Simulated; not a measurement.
**Run report: Zr$_{3}$N, single-point calculation**

Zr$_{3}$N (C2/m, 8 atoms in the cell), computed with DFT, r2SCAN, plane waves, PAW, no spin polarisation.

The structure was made by swapping elements on the sites of another compound; it need not be a known phase. Figures and captions count atoms from 1; the log counts them from 0 in places.

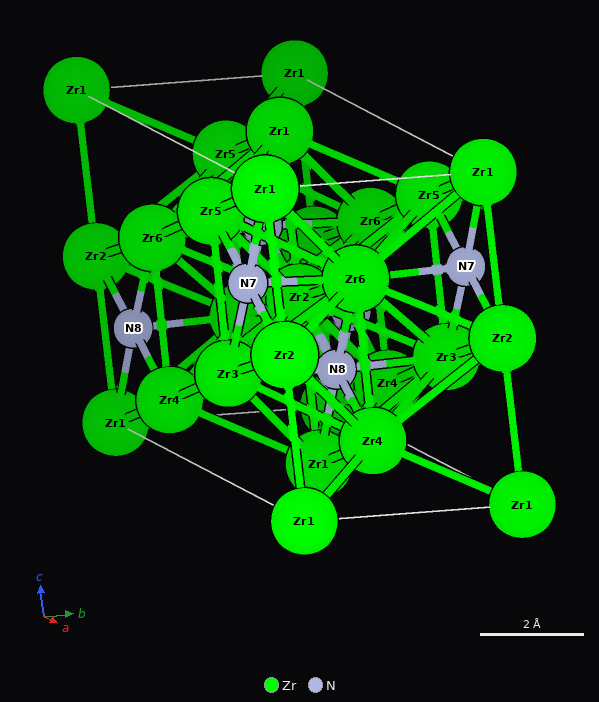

The structure (ball-and-stick view of the cell 2 times as large as that of the calculation, set on its symmetry axes, seen slightly off an axis; atoms are numbered from 1 in the order of the input). Near neighbours in the crystal (not all of them lie inside the picture): Zr has 2 N at 2.27 Å and 12 Zr at 3.12 to 3.32 Å; Zr has 3 N at 2.26 to 2.28 Å and 12 Zr at 3.13 to 3.40 Å; Zr has 1 N at 2.25 Å and 12 Zr at 3.12 to 3.40 Å; N has 6 Zr at 2.25 to 2.28 Å.

Input file
```yaml
crystal:
  lattice:
    - [5.1446087308, -2.2727816497, 0.0041853695]
    - [5.1446087308, 2.2727816497, 0.0041853695]
    - [-2.1337404085, 0.0, 6.2017139786]
  atoms:
    - { symbol: Zr, position: [0.0, 0.0, 0.0] }
    - { symbol: Zr, position: [0.0, 0.0, 0.5] }
    - { symbol: Zr, position: [0.6694068933, 0.6694068933, 0.3460957285] }
    - { symbol: Zr, position: [0.3202346008, 0.3202346008, 0.1630340233] }
    - { symbol: Zr, position: [0.6797653992, 0.6797653992, 0.8369659767] }
    - { symbol: Zr, position: [0.3305931067, 0.3305931067, 0.6539042715] }
    - { symbol: "N", position: [0.838641313, 0.838641313, 0.6682042333] }
    - { symbol: "N", position: [0.161358687, 0.161358687, 0.3317957667] }
basis:
  ecutwfc: "200 eV"
kpoints:
  mp_grid: { grid: [10, 10, 6] }
hamiltonian:
  xc: r2scan
scf:
  occupations: { method: gaussian, width: 0.1 }
output:
  forces: true
  eigenvalues: true
  stress: true
```

Launch command:
```bash
dft run input.yaml --threads 1 --pin off --max-ram 2560MiB --backend cpu --events-out ev --progress --plain --runs-dir out
```

The program's output
```
Warning: basis.ecutwfc = 200 eV is below the records' recommended 500 eV, and the density's cutoff is lower with it unless basis.ecutrho_ratio is high enough to keep the records' density cutoff: compare with a run at a higher cutoff
Engine: dft, x86_64-unknown-linux-gnu
Pseudopotentials: kind: paw
Pseudopotential: Zr, paw, valence charge 12, recommended cutoff 500 eV (meta_gga), Zr.paw
Pseudopotential: N, paw, valence charge 5, recommended cutoff 500 eV (meta_gga), N.paw
Functional definition: r2SCAN
  parameter k0 = 0.174
  parameter k1 = 0.065
  parameter a1 = 4.9479
  exchange = r2scan_x(k0 = k0, k1 = k1, a1 = a1)
  correlation = r2scan_c
Crystal: 8 atoms, lattice volume = 145.069 Å³
Basis set: ecut = 200 eV, 939 PW (Γ), exchange–correlation on 108×108×128 points (64 copies of the dense FFT grid, shifted against one another)
Bands: 50, of which v1, the nominal top of the filled ones, is band 41 counted from 1 (40 counted from 0)
Symmetry: 4 space group operations
Space group: C2/m (ITA 12), of the structure as read, at distance tolerance 5.3e-5 Å
k-points: 172 of 600
Non-local potential: Zr, projectors of the file, l = 0: 3, l = 1: 2, l = 2: 2, l = 3: 2
Non-local potential: N, projectors of the file, l = 0: 2, l = 1: 2, l = 2: 1
PAW form: soft (Blöchl's): semilocal exchange-correlation on the pseudo side does not see the compensation charge
PAW frozen core: Zr, regenerated for the run's functional (the file was generated under x = pbe(κ = 0.804, μ = 0.2195149727645171), c = pbe(β = 0.06672455060314922))
PAW frozen core: N, regenerated for the run's functional (the file was generated under x = pbe(κ = 0.804, μ = 0.2195149727645171), c = pbe(β = 0.06672455060314922))
PAW one-centre angular grid: Zr, 590 points (default); XC on 160 Gauss nodes
PAW one-centre angular grid: N, 302 points (default); XC on 160 Gauss nodes
Initial density: superposition of atomic densities (neutral atoms: chi_scale 0, normalization atom), corrected by the library's trained network
Initial wavefunctions: pseudopotential atomic-orbital guess
Functional: x = r2scan, c = r2scan; τ floored in thin density (d = 2e-4 eV/Å³)
SCF iter   1: F=—  HF=-25934.190274 eV  |F-HF|=—  |Δ(HF+E_count)|=         —  Δρ=4.88e-2  dr2=1.51e0  dr2_τ=5.74e-1  ethr=1.77e-3  ⟨swp⟩=5.4  Hψ=33604  notcnv=0
preconditioner: auto → Kerker (q_TF=auto, 2.481 Å⁻¹)  [metal: Δε(μ)=0.002 eV  Ē_g=5.871 eV  σ=0.100 eV  W_gap=0.01  n_scr=38 (ndim 8)  ℏωp=18.0 eV  f_vac=0.000  D(μ)=5.77/eV (n_scr^D=40)]
SCF iter   2: F=—  HF=-25934.210947 eV  |F-HF|=—  |Δ(HF+E_count)|=   2.07e-2  Δρ=2.34e-2  dr2=3.23e-1  dr2_τ=5.30e-2  ethr=1.77e-3  ⟨swp⟩=2.0  Hψ=14127  notcnv=0  defer=321
SCF iter   3: F=—  HF=-25934.202021 eV  |F-HF|=—  |Δ(HF+E_count)|=   8.93e-3  Δρ=6.43e-3  dr2=2.17e-2  dr2_τ=8.25e-3  ethr=3.94e-4  ⟨swp⟩=3.0  Hψ=16413  notcnv=0  defer=321
SCF iter   4: F=—  HF=-25934.204116 eV  |F-HF|=—  |Δ(HF+E_count)|=   2.10e-3  Δρ=8.45e-4  dr2=7.29e-4  dr2_τ=1.10e-4  ethr=2.65e-5  ⟨swp⟩=2.5  Hψ=15008  notcnv=0  defer=321
SCF iter   5: F=—  HF=-25934.204512 eV  |F-HF|=—  |Δ(HF+E_count)|=   3.96e-4  Δρ=2.73e-4  dr2=1.09e-4  dr2_τ=1.33e-5  ethr=8.89e-7  ⟨swp⟩=2.0  Hψ=10529  notcnv=0  defer=321
SCF iter   6: F=—  HF=-25934.204567 eV  |F-HF|=—  |Δ(HF+E_count)|=   5.55e-5  Δρ=9.09e-5  dr2=2.04e-5  dr2_τ=1.12e-6  ethr=1.32e-7  ⟨swp⟩=2.0  Hψ=10760  notcnv=0  defer=321
SCF iter   7: F=—  HF=-25934.204569 eV  |F-HF|=—  |Δ(HF+E_count)|=   1.93e-6  Δρ=2.16e-5  dr2=1.29e-6  dr2_τ=2.14e-7  ethr=2.49e-8  ⟨swp⟩=2.0  Hψ=11548  notcnv=0  defer=321
SCF iter   8: F=—  HF=-25934.204569 eV  |F-HF|=—  |Δ(HF+E_count)|=   3.06e-8  Δρ=7.96e-6  dr2=1.52e-7  dr2_τ=7.77e-9  ethr=1.58e-9  ⟨swp⟩=2.0  Hψ=10796  notcnv=0  defer=321
SCF iter   9: F=-25934.204569 eV  HF=-25934.204569 eV  |F-HF|=4.62e-9  |Δ(HF+E_count)|=   6.66e-9  Δρ=2.36e-6  dr2=9.25e-9  dr2_τ=1.29e-9  ethr=1.22e-10  ⟨swp⟩=10.4  Hψ=29156  notcnv=0
SCF 1 converged in 9 iterations: F = -25934.204569 eV  dr2 = 9.25e-9
  greatest PAW one-centre occupation: 1.030 electrons in one spin orbital (limit 2), on the Zr atom at site 5 (counted from 0), in its partial waves of l = 1
```

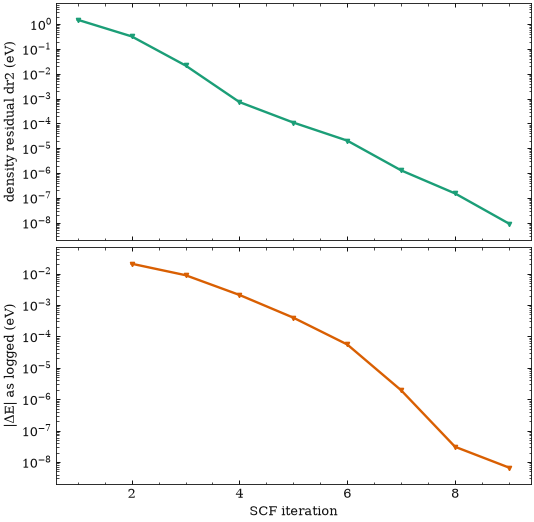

Convergence of the self-consistent field: density residual dr2 and size of the energy change against the SCF iteration. The residual falls at every step.

```
SCF converged after 9 iterations
Free energy (F): -25934.204569 eV
Harris-Foulkes:  -25934.204569 eV  (|F-HF|=4.62e-9)
Internal energy: -25934.175358 eV  (E = F + TS)
E sigma→0 (E₀):  -25934.189964 eV
Entropy (-TS):   -0.029211 eV (-3.651 meV/atom)
Fermi energy:    14.511917 eV
--- Per-component energies (eV) ---
  E_band       = -571.649625
  E_kinetic    = 2252.248223
  E_local      = -4087.807844  (includes V_loc(G=0)·N_el)
  E_nonlocal   = 543.329625
  E_hartree    = 1292.047593
  E_xc         = -1054.202041
  E_vxc        = -1437.022789  (∫ρ·V_xc dr)
  E_paw        = -18071.223141  (= ΣΔE_a)
  E_vpaw       = -510.900547  (= ΣTr[D̂ρ^β])
  E_aug_tail   = 0.006020  (compensation charges beyond the density's cutoff)
  E_vtau       = 84.403561  (kinetic-family band-sum trace: ∫τ·v_τ [+ j·A + Jᵃ·Aᵃ] dr)
  E_ewald      = -6807.526214
  E_core_change = -1.047579  (= ΣΔE_core)
  E_smearing   = -0.029211  (= −TS)
  E_closure    = -0.000000  (closes the sum)
  Σ components = -25934.204569   (vs F -25934.204569, Δ=0.00e0)
--- Forces (eV/Å), atoms counted from 1 ---
  atom   1  Zr    -0.00000000     0.00000000     0.00000000
  atom   2  Zr     0.00000000     0.00000000    -0.00000000
  atom   3  Zr     0.13969062    -0.00000000     0.26984307
  atom   4  Zr    -0.28816318    -0.00000000     0.21448579
  atom   5  Zr     0.28816318     0.00000000    -0.21448579
  atom   6  Zr    -0.13969062     0.00000000    -0.26984307
  atom   7  N      0.00124680    -0.00000000    -0.00690824
  atom   8  N     -0.00124680     0.00000000     0.00690824
  max |Σ_I F_I| component: 5.55e-17 eV/Å
--- Stress (GPa, compression-positive) ---
       -4.730428      -0.000000      -0.026318
       -0.000000      -5.120533       0.000000
       -0.026318       0.000000      -5.069406
  P = ⅓ Tr σ = -4.9735 GPa (-49.735 kbar)
--- Band table (eV; the first three rows and the last of 172) ---
  k-point 0: bands = ["-36.3362", "-36.2080", "-36.1927", "-36.1543", "-36.0034", "-35.9567", "-13.9460", "-13.8463", "-13.7758", "-13.7681", "-13.6437", "-13.6027", "-13.5480", "-13.3688", "-13.3527", "-13.3311", "-13.3067", "-13.2844", "-13.2112", "-13.2032", "-13.1768", "-13.0318", "-12.9962", "-12.9750", "-2.3098", "-1.5501", "9.1671", "9.2154", "9.6495", "10.3505", "10.4365", "10.4472", "11.0263", "12.2201", "12.5169", "12.9229", "13.1741", "13.5064", "13.6246", "13.9623", "14.5703", "15.2592", "15.3417", "15.4300", "15.4787", "15.7187", "15.7919", "17.0306", "17.1923", "17.5998"]
  k-point 1: bands = ["-36.3302", "-36.2178", "-36.1851", "-36.1552", "-36.0052", "-35.9546", "-13.9181", "-13.8421", "-13.7828", "-13.7644", "-13.6215", "-13.5860", "-13.5335", "-13.4103", "-13.3919", "-13.3467", "-13.2844", "-13.2532", "-13.2422", "-13.2076", "-13.1364", "-13.0425", "-13.0046", "-12.9591", "-2.2561", "-1.5965", "9.1969", "9.3135", "9.6722", "10.3453", "10.4720", "10.4721", "10.9525", "12.3780", "12.4613", "12.8376", "13.0403", "13.5669", "13.6589", "13.9892", "14.6760", "14.9869", "15.2954", "15.5255", "15.5940", "15.7907", "15.8292", "16.8058", "16.9334", "17.5141"]
  k-point 2: bands = ["-36.3175", "-36.2333", "-36.1773", "-36.1566", "-36.0087", "-35.9516", "-13.8673", "-13.8101", "-13.7829", "-13.7600", "-13.5716", "-13.5600", "-13.4857", "-13.4582", "-13.4418", "-13.3807", "-13.3384", "-13.2897", "-13.2174", "-13.1708", "-13.1099", "-13.0703", "-13.0046", "-12.9760", "-2.1099", "-1.7216", "9.1137", "9.5620", "9.8207", "10.2781", "10.5411", "10.7039", "10.7929", "11.9052", "12.7552", "12.8771", "12.9651", "13.6733", "13.7686", "14.0462", "14.5200", "14.8268", "15.2355", "15.4796", "15.8943", "15.9147", "16.1042", "16.4425", "16.5380", "17.2474"]
  k-point 171: bands = ["-36.2908", "-36.2156", "-36.1875", "-36.1764", "-36.0198", "-35.9532", "-13.8362", "-13.8193", "-13.8045", "-13.6363", "-13.5967", "-13.5578", "-13.4816", "-13.4451", "-13.3473", "-13.3212", "-13.3091", "-13.2713", "-13.2434", "-13.2272", "-13.1822", "-13.1222", "-13.0437", "-13.0019", "-1.9357", "-1.8662", "9.1843", "9.4053", "10.2516", "10.3861", "10.6952", "10.9612", "11.3419", "11.9399", "12.2960", "12.4665", "12.8816", "13.1462", "13.2249", "13.3657", "13.7619", "14.1384", "15.4148", "15.7678", "16.0346", "16.4798", "16.8897", "17.1169", "17.2719", "17.5112"]
```

Key numbers

| quantity | value |
| --- | --- |
| outcome | converged |
| space group (tolerance 0.01 Å) | C2/m (12) |
| electrons treated | 82 |
| free energy | −25934.2046 eV |
| Fermi energy | 14.512 eV |
| gap on the k-point mesh | none (metallic) |
| pressure | −4.97 GPa |
| largest force (length of the vector) | 0.359 eV/Å |
| hardware | 1 thread of Intel Xeon (Granite Rapids), 192 GiB of memory available, shared host |
| wall time | 20 s |
| peak memory | 0.7 GiB |

Settings chosen away from the usual ones: basis.ecutwfc set to 200 eV (from 420); hamiltonian.xc set to r2scan (from pbe). These settings are looser than, or depart from, a standard set-up, so the numbers are not reference values for this system. Warnings of the run: the cutoff is below the recommended one.
